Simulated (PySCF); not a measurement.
C₃H₆ClF, SMILES `CC(C)(F)Cl`.

Level of theory: B3LYP/6-311+G** (PySCF), at a geometry from GFN2-xTB. No frequency check shows the geometry to be a minimum.

Cartesian coordinates (Å):

```
C1       0.8941    1.2724   -0.5752
C2       0.3478    0.0000    0.0420
C3       0.8929   -1.2737   -0.5737
F4       0.6307    0.0009    1.3849
Cl5     -1.4506    0.0003   -0.0883
H6       1.9764    1.2888   -0.4636
H7       0.6371    1.3127   -1.6291
H8       0.4762    2.1403   -0.0710
H9       0.6360   -1.3151   -1.6276
H10      1.9753   -1.2910   -0.4621
H11      0.4743   -2.1407   -0.0685
```

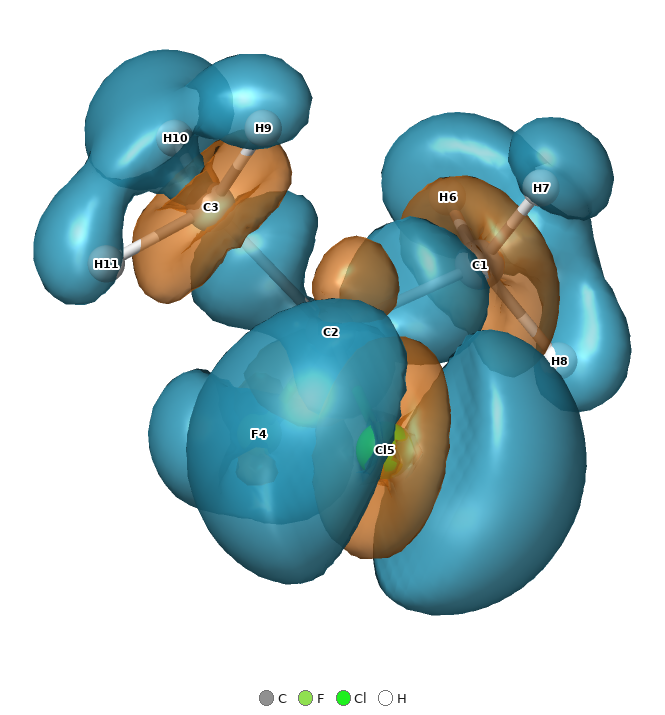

Fukui function f⁻ = ρ(N) − ρ(N−1) at fixed geometry, surfaces at ±0.015 e/Å³ (light blue positive, orange negative).

On which atoms does the density change most on removal of an electron?

Answer. f⁻ (Hirshfeld-condensed) is largest on Cl5 (0.50); the vertical ionisation energy is 11.06 eV (the stability of the cation's solution wasn't checked). Condensed values hint at sites of electrophilic attack but needn't mark the atom that reacts. Orbital relaxation makes it negative in places (0.21 e in all).

```json
{"atom": "C1", "f⁻": "+0.06", "charge": "−0.12"}
{"atom": "C2", "f⁻": "+0.05", "charge": "+0.13"}
{"atom": "C3", "f⁻": "+0.06", "charge": "−0.12"}
{"atom": "F4", "f⁻": "+0.09", "charge": "−0.11"}
{"atom": "Cl5", "f⁻": "+0.50", "charge": "−0.07"}
{"atom": "H6", "f⁻": "+0.05", "charge": "+0.05"}
{"atom": "H7", "f⁻": "+0.03", "charge": "+0.05"}
{"atom": "H8", "f⁻": "+0.04", "charge": "+0.05"}
{"atom": "H9", "f⁻": "+0.03", "charge": "+0.05"}
{"atom": "H10", "f⁻": "+0.05", "charge": "+0.05"}
{"atom": "H11", "f⁻": "+0.04", "charge": "+0.05"}
```

Timing: the PySCF run behind this (11 atoms in its input) took 2.1 min (wall time) on one thread of Arm Neoverse V1. The host was shared with other jobs, which can slow a run.
